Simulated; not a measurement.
**Run report: CH8OSi, molecular dynamics (part 1 of 4)**

- system: CH8OSi
- method: RKS PBE0-D4/6-31G*

It belongs to a series of runs on one base structure; here: dynamics from the highest image of the converged band.

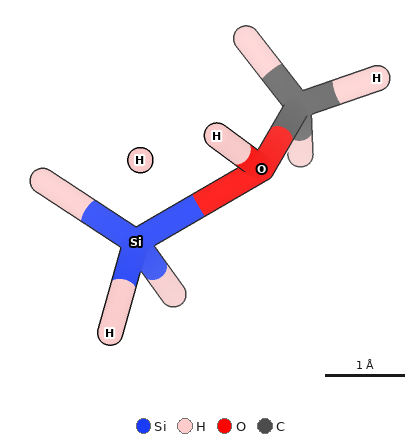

*The starting structure (stick view, seen at a tilt).*

Bond lengths as drawn: C–H 1.09 to 1.10 Å, C–O 1.43 Å, H–O 1.14 Å, H–Si 1.49 to 1.51 Å and O–Si 1.86 Å.

Summary:

```tsv
quantity	value
outcome	finished
mean temperature over the second half	1397 K
trajectory	200 steps, 100 fs
ensemble	nve
temperature in the input	300.0 K
time step	0.5 fs
potential energy (last step)	−11083.2665 eV
mean-field energy (last step)	−11083.1831 eV
largest force (length of the vector) (last step)	2.344 eV/Å
hardware	1 thread of Arm Neoverse N1, 24 GiB of memory available, shared host
wall time	12 min
peak memory	0.12 GiB
```

So short a trajectory is not equilibrated.

The input:
```yaml
crystal:
  periodic: [false, false, false]
  atoms:
    - { symbol: Si, position_ang: [-0.150214, -0.004194, -0.095984] }
    - { symbol: H, position_ang: [0.011324, -0.715616, 1.548298] }
    - { symbol: H, position_ang: [0.966781, 0.923272, 0.230962] }
    - { symbol: H, position_ang: [-0.81169, 0.677814, -1.268813] }
    - { symbol: H, position_ang: [0.282467, -1.312465, -0.660549] }
    - { symbol: O, position_ang: [-1.789072, 0.001772, 0.786546] }
    - { symbol: C, position_ang: [-2.967315, -0.573867, 0.213448] }
    - { symbol: H, position_ang: [-2.856463, -1.657994, 0.104528] }
    - { symbol: H, position_ang: [-3.812383, -0.346044, 0.865685] }
    - { symbol: H, position_ang: [-3.122912, -0.119537, -0.767034] }
    - { symbol: H, position_ang: [-1.117124, -0.552539, 1.519511] }
basis:
  gaussian: { orbitals: "6-31G*" }
hamiltonian:
  xc: pbe0
  dispersion: d4
md:
  timestep: 0.5
  n_steps: 200
  ensemble: nve
  temperature: 300.0
  initial_velocities: maxwell_boltzmann
  seed: 7989
```

Command:
```bash
dft run input.yaml --threads 1 --pin off --max-ram 2048MiB --backend cpu --events-out ev --progress --plain --runs-dir out
```

Output:
```
Engine: dft, aarch64-unknown-linux-gnu
Functional definition: PBE0
  parameter a = 0.25
  parameter kappa = 0.804
  parameter beta = 0.06672455060314922
  exchange = (1 - a)*pbe_x(kappa = kappa, mu = beta*pi^2/3) + a*exact_x
  correlation = pbe_c(beta = beta)
753 factors; integrals over basis functions are off by at most 6.2e-4 eV
mean field evaluation 1: about -11079.6296 eV, gradient 3.4e1 eV
mean field evaluation 2: about -11077.5051 eV, gradient 4.8e1 eV
mean field evaluation 4: about -11081.8075 eV, gradient 1.8e0 eV
mean field evaluation 8: about -11081.8323 eV, gradient 4.7e-2 eV
mean field -11081.83232350 eV, -407.2498263530 hartree, gradient 4.5e-5 eV, S^2 0.000000; 0 other end points of the search recorded, 0 dependent functions left out
the calculation of the forces begins
reference -11081.83234572 eV, -407.2498271694 hartree; 18, 18 occupied and 47, 47 virtual orbitals, 753 factors
md step     0: t =     0.00 fs  T =   300.0 K  F+E_penalty+E_count = -11081.97702020 eV  E_kin = 0.349002 eV  conserved = -11081.62801820 eV  (23 SCF iters)
these checks for a lower state are left out or cut short: starts, cluster_reference, orbital_swaps, neighbouring_geometries, increment
753 factors; integrals over basis functions are off by at most 6.0e-4 eV
mean field evaluation 16: about -11081.8001 eV, gradient 1.3e0 eV
mean field -11081.82442148 eV, -407.2495359591 hartree, gradient 6.3e-5 eV, S^2 0.000000; 0 other end points of the search recorded, 0 dependent functions left out
the calculation of the forces begins
reference -11081.82444372 eV, -407.2495367763 hartree; 18, 18 occupied and 47, 47 virtual orbitals, 753 factors
md step     1: t =     0.50 fs  T =   294.6 K  F+E_penalty+E_count = -11081.97068467 eV  E_kin = 0.342729 eV  conserved = -11081.62795615 eV  (24 SCF iters)
[... from here on the SCF iterations and repeated set-up lines of each step are left out, up to the last step ...]
md step     2: t =     1.00 fs  T =   280.2 K  F+E_penalty+E_count = -11081.95375383 eV  E_kin = 0.325972 eV  conserved = -11081.62778210 eV  (24 SCF iters)
md step     3: t =     1.50 fs  T =   259.2 K  F+E_penalty+E_count = -11081.92902875 eV  E_kin = 0.301490 eV  conserved = -11081.62753909 eV  (24 SCF iters)
md step     4: t =     2.00 fs  T =   234.7 K  F+E_penalty+E_count = -11081.90037052 eV  E_kin = 0.273080 eV  conserved = -11081.62729049 eV  (25 SCF iters)
md step     5: t =     2.50 fs  T =   210.3 K  F+E_penalty+E_count = -11081.87173790 eV  E_kin = 0.244648 eV  conserved = -11081.62708978 eV  (24 SCF iters)
md step     6: t =     3.00 fs  T =   188.6 K  F+E_penalty+E_count = -11081.84635414 eV  E_kin = 0.219385 eV  conserved = -11081.62696891 eV  (24 SCF iters)
md step     7: t =     3.50 fs  T =   171.3 K  F+E_penalty+E_count = -11081.82617518 eV  E_kin = 0.199233 eV  conserved = -11081.62694263 eV  (24 SCF iters)
md step     8: t =     4.00 fs  T =   158.7 K  F+E_penalty+E_count = -11081.81164443 eV  E_kin = 0.184635 eV  conserved = -11081.62700985 eV  (24 SCF iters)
md step     9: t =     4.50 fs  T =   150.1 K  F+E_penalty+E_count = -11081.80172843 eV  E_kin = 0.174579 eV  conserved = -11081.62714896 eV  (25 SCF iters)
md step    10: t =     5.00 fs  T =   143.5 K  F+E_penalty+E_count = -11081.79428284 eV  E_kin = 0.166967 eV  conserved = -11081.62731596 eV  (24 SCF iters)
md step    11: t =     5.50 fs  T =   137.0 K  F+E_penalty+E_count = -11081.78677279 eV  E_kin = 0.159324 eV  conserved = -11081.62744845 eV  (24 SCF iters)
md step    12: t =     6.00 fs  T =   128.7 K  F+E_penalty+E_count = -11081.77725044 eV  E_kin = 0.149765 eV  conserved = -11081.62748530 eV  (24 SCF iters)
md step    13: t =     6.50 fs  T =   118.5 K  F+E_penalty+E_count = -11081.76527980 eV  E_kin = 0.137883 eV  conserved = -11081.62739651 eV  (24 SCF iters)
md step    14: t =     7.00 fs  T =   107.6 K  F+E_penalty+E_count = -11081.75235846 eV  E_kin = 0.125151 eV  conserved = -11081.62720778 eV  (24 SCF iters)
md step    15: t =     7.50 fs  T =    98.4 K  F+E_penalty+E_count = -11081.74148762 eV  E_kin = 0.114490 eV  conserved = -11081.62699777 eV  (23 SCF iters)
md step    16: t =     8.00 fs  T =    93.8 K  F+E_penalty+E_count = -11081.73595637 eV  E_kin = 0.109096 eV  conserved = -11081.62686009 eV  (23 SCF iters)
md step    17: t =     8.50 fs  T =    95.5 K  F+E_penalty+E_count = -11081.73792284 eV  E_kin = 0.111074 eV  conserved = -11081.62684928 eV  (22 SCF iters)
md step    18: t =     9.00 fs  T =   103.7 K  F+E_penalty+E_count = -11081.74758897 eV  E_kin = 0.120639 eV  conserved = -11081.62695011 eV  (23 SCF iters)
md step    19: t =     9.50 fs  T =   117.2 K  F+E_penalty+E_count = -11081.76341873 eV  E_kin = 0.136325 eV  conserved = -11081.62709362 eV  (24 SCF iters)
md step    20: t =    10.00 fs  T =   134.1 K  F+E_penalty+E_count = -11081.78317140 eV  E_kin = 0.155967 eV  conserved = -11081.62720414 eV  (23 SCF iters)
md step    21: t =    10.50 fs  T =   152.9 K  F+E_penalty+E_count = -11081.80505903 eV  E_kin = 0.177817 eV  conserved = -11081.62724167 eV  (24 SCF iters)
md step    22: t =    11.00 fs  T =   172.9 K  F+E_penalty+E_count = -11081.82839364 eV  E_kin = 0.201180 eV  conserved = -11081.62721381 eV  (23 SCF iters)
md step    23: t =    11.50 fs  T =   194.6 K  F+E_penalty+E_count = -11081.85351897 eV  E_kin = 0.226359 eV  conserved = -11081.62715972 eV  (24 SCF iters)
md step    24: t =    12.00 fs  T =   218.4 K  F+E_penalty+E_count = -11081.88124984 eV  E_kin = 0.254131 eV  conserved = -11081.62711934 eV  (24 SCF iters)
md step    25: t =    12.50 fs  T =   245.1 K  F+E_penalty+E_count = -11081.91226181 eV  E_kin = 0.285154 eV  conserved = -11081.62710773 eV  (24 SCF iters)
md step    26: t =    13.00 fs  T =   274.8 K  F+E_penalty+E_count = -11081.94678192 eV  E_kin = 0.319653 eV  conserved = -11081.62712861 eV  (24 SCF iters)
md step    27: t =    13.50 fs  T =   307.1 K  F+E_penalty+E_count = -11081.98449328 eV  E_kin = 0.357295 eV  conserved = -11081.62719829 eV  (24 SCF iters)
md step    28: t =    14.00 fs  T =   341.4 K  F+E_penalty+E_count = -11082.02444764 eV  E_kin = 0.397139 eV  conserved = -11081.62730854 eV  (23 SCF iters, 3 dispersion substeps)
md step    29: t =    14.50 fs  T =   376.3 K  F+E_penalty+E_count = -11082.06518811 eV  E_kin = 0.437765 eV  conserved = -11081.62742262 eV  (24 SCF iters, 3 dispersion substeps)
md step    30: t =    15.00 fs  T =   410.5 K  F+E_penalty+E_count = -11082.10505265 eV  E_kin = 0.477496 eV  conserved = -11081.62755642 eV  (24 SCF iters, 3 dispersion substeps)
md step    31: t =    15.50 fs  T =   442.1 K  F+E_penalty+E_count = -11082.14210383 eV  E_kin = 0.514362 eV  conserved = -11081.62774190 eV  (24 SCF iters, 3 dispersion substeps)
md step    32: t =    16.00 fs  T =   469.1 K  F+E_penalty+E_count = -11082.17376165 eV  E_kin = 0.545777 eV  conserved = -11081.62798473 eV  (24 SCF iters, 3 dispersion substeps)
md step    33: t =    16.50 fs  T =   488.7 K  F+E_penalty+E_count = -11082.19678188 eV  E_kin = 0.568551 eV  conserved = -11081.62823068 eV  (24 SCF iters, 3 dispersion substeps)
md step    34: t =    17.00 fs  T =   498.3 K  F+E_penalty+E_count = -11082.20809091 eV  E_kin = 0.579712 eV  conserved = -11081.62837904 eV  (24 SCF iters, 3 dispersion substeps)
md step    35: t =    17.50 fs  T =   496.8 K  F+E_penalty+E_count = -11082.20625565 eV  E_kin = 0.577914 eV  conserved = -11081.62834208 eV  (24 SCF iters, 3 dispersion substeps)
md step    36: t =    18.00 fs  T =   485.3 K  F+E_penalty+E_count = -11082.19272022 eV  E_kin = 0.564618 eV  conserved = -11081.62810197 eV  (24 SCF iters, 3 dispersion substeps)
md step    37: t =    18.50 fs  T =   467.9 K  F+E_penalty+E_count = -11082.17200225 eV  E_kin = 0.544285 eV  conserved = -11081.62771677 eV  (24 SCF iters, 3 dispersion substeps)
md step    38: t =    19.00 fs  T =   450.0 K  F+E_penalty+E_count = -11082.15074553 eV  E_kin = 0.523459 eV  conserved = -11081.62728656 eV  (24 SCF iters, 3 dispersion substeps)
md step    39: t =    19.50 fs  T =   437.7 K  F+E_penalty+E_count = -11082.13612475 eV  E_kin = 0.509208 eV  conserved = -11081.62691670 eV  (24 SCF iters, 3 dispersion substeps)
md step    40: t =    20.00 fs  T =   436.2 K  F+E_penalty+E_count = -11082.13415436 eV  E_kin = 0.507451 eV  conserved = -11081.62670330 eV  (25 SCF iters, 3 dispersion substeps)
md step    41: t =    20.50 fs  T =   448.3 K  F+E_penalty+E_count = -11082.14820217 eV  E_kin = 0.521487 eV  conserved = -11081.62671508 eV  (24 SCF iters, 3 dispersion substeps)
md step    42: t =    21.00 fs  T =   473.7 K  F+E_penalty+E_count = -11082.17799162 eV  E_kin = 0.551028 eV  conserved = -11081.62696405 eV  (25 SCF iters, 3 dispersion substeps)
md step    43: t =    21.50 fs  T =   509.0 K  F+E_penalty+E_count = -11082.21950209 eV  E_kin = 0.592119 eV  conserved = -11081.62738298 eV  (24 SCF iters, 3 dispersion substeps)
md step    44: t =    22.00 fs  T =   548.6 K  F+E_penalty+E_count = -11082.26605362 eV  E_kin = 0.638215 eV  conserved = -11081.62783816 eV  (24 SCF iters, 3 dispersion substeps)
md step    45: t =    22.50 fs  T =   586.4 K  F+E_penalty+E_count = -11082.31036329 eV  E_kin = 0.682183 eV  conserved = -11081.62818012 eV  (24 SCF iters, 3 dispersion substeps)
md step    46: t =    23.00 fs  T =   617.6 K  F+E_penalty+E_count = -11082.34682280 eV  E_kin = 0.718516 eV  conserved = -11081.62830681 eV  (24 SCF iters, 3 dispersion substeps)
md step    47: t =    23.50 fs  T =   640.3 K  F+E_penalty+E_count = -11082.37304956 eV  E_kin = 0.744837 eV  conserved = -11081.62821240 eV  (24 SCF iters, 3 dispersion substeps)
md step    48: t =    24.00 fs  T =   655.0 K  F+E_penalty+E_count = -11082.38999061 eV  E_kin = 0.761998 eV  conserved = -11081.62799310 eV  (24 SCF iters, 3 dispersion substeps)
md step    49: t =    24.50 fs  T =   664.2 K  F+E_penalty+E_count = -11082.40048756 eV  E_kin = 0.772687 eV  conserved = -11081.62780034 eV  (24 SCF iters, 3 dispersion substeps)
md step    50: t =    25.00 fs  T =   669.9 K  F+E_penalty+E_count = -11082.40705416 eV  E_kin = 0.779308 eV  conserved = -11081.62774567 eV  (24 SCF iters, 3 dispersion substeps)
md step    51: t =    25.50 fs  T =   672.6 K  F+E_penalty+E_count = -11082.41025327 eV  E_kin = 0.782426 eV  conserved = -11081.62782696 eV  (24 SCF iters, 3 dispersion substeps)
md step    52: t =    26.00 fs  T =   671.2 K  F+E_penalty+E_count = -11082.40875020 eV  E_kin = 0.780815 eV  conserved = -11081.62793550 eV  (24 SCF iters, 3 dispersion substeps)
md step    53: t =    26.50 fs  T =   664.5 K  F+E_penalty+E_count = -11082.40093475 eV  E_kin = 0.772999 eV  conserved = -11081.62793568 eV  (24 SCF iters, 3 dispersion substeps)
md step    54: t =    27.00 fs  T =   652.6 K  F+E_penalty+E_count = -11082.38694430 eV  E_kin = 0.759195 eV  conserved = -11081.62774927 eV  (24 SCF iters, 3 dispersion substeps)
md step    55: t =    27.50 fs  T =   638.2 K  F+E_penalty+E_count = -11082.36983253 eV  E_kin = 0.742441 eV  conserved = -11081.62739159 eV  (24 SCF iters, 3 dispersion substeps)
md step    56: t =    28.00 fs  T =   626.1 K  F+E_penalty+E_count = -11082.35530655 eV  E_kin = 0.728346 eV  conserved = -11081.62696030 eV  (24 SCF iters, 3 dispersion substeps)
md step    57: t =    28.50 fs  T =   622.0 K  F+E_penalty+E_count = -11082.35018389 eV  E_kin = 0.723588 eV  conserved = -11081.62659630 eV  (24 SCF iters, 3 dispersion substeps)
md step    58: t =    29.00 fs  T =   630.7 K  F+E_penalty+E_count = -11082.36018479 eV  E_kin = 0.733755 eV  conserved = -11081.62642983 eV  (24 SCF iters, 3 dispersion substeps)
md step    59: t =    29.50 fs  T =   654.5 K  F+E_penalty+E_count = -11082.38790450 eV  E_kin = 0.761376 eV  conserved = -11081.62652879 eV  (24 SCF iters, 3 dispersion substeps)
md step    60: t =    30.00 fs  T =   691.9 K  F+E_penalty+E_count = -11082.43176851 eV  E_kin = 0.804898 eV  conserved = -11081.62687054 eV  (24 SCF iters, 3 dispersion substeps)
md step    61: t =    30.50 fs  T =   738.4 K  F+E_penalty+E_count = -11082.48639114 eV  E_kin = 0.859036 eV  conserved = -11081.62735476 eV  (24 SCF iters, 3 dispersion substeps)
md step    62: t =    31.00 fs  T =   787.7 K  F+E_penalty+E_count = -11082.54415535 eV  E_kin = 0.916310 eV  conserved = -11081.62784569 eV  (23 SCF iters, 3 dispersion substeps)
md step    63: t =    31.50 fs  T =   833.1 K  F+E_penalty+E_count = -11082.59736978 eV  E_kin = 0.969148 eV  conserved = -11081.62822140 eV  (24 SCF iters, 3 dispersion substeps)
md step    64: t =    32.00 fs  T =   869.7 K  F+E_penalty+E_count = -11082.64022340 eV  E_kin = 1.011808 eV  conserved = -11081.62841502 eV  (24 SCF iters, 3 dispersion substeps)
md step    65: t =    32.50 fs  T =   895.2 K  F+E_penalty+E_count = -11082.66987089 eV  E_kin = 1.041433 eV  conserved = -11081.62843831 eV  (24 SCF iters, 3 dispersion substeps)
md step    66: t =    33.00 fs  T =   909.4 K  F+E_penalty+E_count = -11082.68627084 eV  E_kin = 1.057898 eV  conserved = -11081.62837295 eV  (24 SCF iters, 3 dispersion substeps)
md step    67: t =    33.50 fs  T =   913.4 K  F+E_penalty+E_count = -11082.69095250 eV  E_kin = 1.062645 eV  conserved = -11081.62830794 eV  (24 SCF iters, 3 dispersion substeps)
md step    68: t =    34.00 fs  T =   908.9 K  F+E_penalty+E_count = -11082.68566416 eV  E_kin = 1.057410 eV  conserved = -11081.62825378 eV  (25 SCF iters, 3 dispersion substeps)
md step    69: t =    34.50 fs  T =   897.4 K  F+E_penalty+E_count = -11082.67215241 eV  E_kin = 1.044037 eV  conserved = -11081.62811519 eV  (24 SCF iters, 3 dispersion substeps)
md step    70: t =    35.00 fs  T =   881.6 K  F+E_penalty+E_count = -11082.65343261 eV  E_kin = 1.025653 eV  conserved = -11081.62777978 eV  (24 SCF iters, 3 dispersion substeps)
md step    71: t =    35.50 fs  T =   866.5 K  F+E_penalty+E_count = -11082.63528963 eV  E_kin = 1.008035 eV  conserved = -11081.62725470 eV  (24 SCF iters, 3 dispersion substeps)
md step    72: t =    36.00 fs  T =   859.0 K  F+E_penalty+E_count = -11082.62606540 eV  E_kin = 0.999345 eV  conserved = -11081.62672067 eV  (24 SCF iters, 3 dispersion substeps)
md step    73: t =    36.50 fs  T =   866.1 K  F+E_penalty+E_count = -11082.63399894 eV  E_kin = 1.007569 eV  conserved = -11081.62643031 eV  (24 SCF iters, 3 dispersion substeps)
md step    74: t =    37.00 fs  T =   891.4 K  F+E_penalty+E_count = -11082.66355087 eV  E_kin = 1.037018 eV  conserved = -11081.62653299 eV  (24 SCF iters, 3 dispersion substeps)
md step    75: t =    37.50 fs  T =   933.7 K  F+E_penalty+E_count = -11082.71321046 eV  E_kin = 1.086237 eV  conserved = -11081.62697312 eV  (24 SCF iters, 3 dispersion substeps)
md step    76: t =    38.00 fs  T =   987.4 K  F+E_penalty+E_count = -11082.77624617 eV  E_kin = 1.148701 eV  conserved = -11081.62754502 eV  (24 SCF iters, 3 dispersion substeps)
md step    77: t =    38.50 fs  T =  1044.9 K  F+E_penalty+E_count = -11082.84366047 eV  E_kin = 1.215618 eV  conserved = -11081.62804228 eV  (24 SCF iters, 3 dispersion substeps)
md step    78: t =    39.00 fs  T =  1099.3 K  F+E_penalty+E_count = -11082.90726190 eV  E_kin = 1.278896 eV  conserved = -11081.62836601 eV  (24 SCF iters, 3 dispersion substeps)
md step    79: t =    39.50 fs  T =  1145.6 K  F+E_penalty+E_count = -11082.96128256 eV  E_kin = 1.332760 eV  conserved = -11081.62852210 eV  (24 SCF iters, 3 dispersion substeps)
md step    80: t =    40.00 fs  T =  1181.0 K  F+E_penalty+E_count = -11083.00250737 eV  E_kin = 1.373961 eV  conserved = -11081.62854658 eV  (24 SCF iters, 3 dispersion substeps)
md step    81: t =    40.50 fs  T =  1204.7 K  F+E_penalty+E_count = -11083.02992032 eV  E_kin = 1.401475 eV  conserved = -11081.62844538 eV  (24 SCF iters, 3 dispersion substeps)
md step    82: t =    41.00 fs  T =  1217.6 K  F+E_penalty+E_count = -11083.04467461 eV  E_kin = 1.416468 eV  conserved = -11081.62820676 eV  (24 SCF iters, 3 dispersion substeps)
md step    83: t =    41.50 fs  T =  1222.6 K  F+E_penalty+E_count = -11083.05020893 eV  E_kin = 1.422347 eV  conserved = -11081.62786145 eV  (24 SCF iters, 3 dispersion substeps)
md step    84: t =    42.00 fs  T =  1224.2 K  F+E_penalty+E_count = -11083.05169031 eV  E_kin = 1.424179 eV  conserved = -11081.62751115 eV  (24 SCF iters, 3 dispersion substeps)
md step    85: t =    42.50 fs  T =  1226.8 K  F+E_penalty+E_count = -11083.05441459 eV  E_kin = 1.427136 eV  conserved = -11081.62727882 eV  (24 SCF iters, 3 dispersion substeps)
md step    86: t =    43.00 fs  T =  1233.3 K  F+E_penalty+E_count = -11083.06194946 eV  E_kin = 1.434737 eV  conserved = -11081.62721290 eV  (25 SCF iters, 3 dispersion substeps)
md step    87: t =    43.50 fs  T =  1244.8 K  F+E_penalty+E_count = -11083.07538427 eV  E_kin = 1.448131 eV  conserved = -11081.62725280 eV  (23 SCF iters, 3 dispersion substeps)
md step    88: t =    44.00 fs  T =  1260.9 K  F+E_penalty+E_count = -11083.09418347 eV  E_kin = 1.466890 eV  conserved = -11081.62729311 eV  (24 SCF iters, 3 dispersion substeps)
md step    89: t =    44.50 fs  T =  1281.2 K  F+E_penalty+E_count = -11083.11774138 eV  E_kin = 1.490468 eV  conserved = -11081.62727297 eV  (24 SCF iters, 3 dispersion substeps)
md step    90: t =    45.00 fs  T =  1305.8 K  F+E_penalty+E_count = -11083.14631588 eV  E_kin = 1.519103 eV  conserved = -11081.62721276 eV  (24 SCF iters, 3 dispersion substeps)
md step    91: t =    45.50 fs  T =  1335.4 K  F+E_penalty+E_count = -11083.18076046 eV  E_kin = 1.553573 eV  conserved = -11081.62718708 eV  (24 SCF iters, 3 dispersion substeps)
md step    92: t =    46.00 fs  T =  1370.3 K  F+E_penalty+E_count = -11083.22140900 eV  E_kin = 1.594132 eV  conserved = -11081.62727667 eV  (24 SCF iters, 3 dispersion substeps)
md step    93: t =    46.50 fs  T =  1409.1 K  F+E_penalty+E_count = -11083.26683902 eV  E_kin = 1.639308 eV  conserved = -11081.62753138 eV  (24 SCF iters, 3 dispersion substeps)
md step    94: t =    47.00 fs  T =  1448.6 K  F+E_penalty+E_count = -11083.31311518 eV  E_kin = 1.685166 eV  conserved = -11081.62794936 eV  (24 SCF iters, 3 dispersion substeps)
md step    95: t =    47.50 fs  T =  1483.1 K  F+E_penalty+E_count = -11083.35385479 eV  E_kin = 1.725386 eV  conserved = -11081.62846878 eV  (24 SCF iters, 3 dispersion substeps)
md step    96: t =    48.00 fs  T =  1506.3 K  F+E_penalty+E_count = -11083.38125189 eV  E_kin = 1.752285 eV  conserved = -11081.62896714 eV  (24 SCF iters, 3 dispersion substeps)
md step    97: t =    48.50 fs  T =  1511.8 K  F+E_penalty+E_count = -11083.38803630 eV  E_kin = 1.758759 eV  conserved = -11081.62927721 eV  (24 SCF iters, 3 dispersion substeps)
md step    98: t =    49.00 fs  T =  1496.4 K  F+E_penalty+E_count = -11083.37008446 eV  E_kin = 1.740856 eV  conserved = -11081.62922829 eV  (24 SCF iters, 3 dispersion substeps)
```
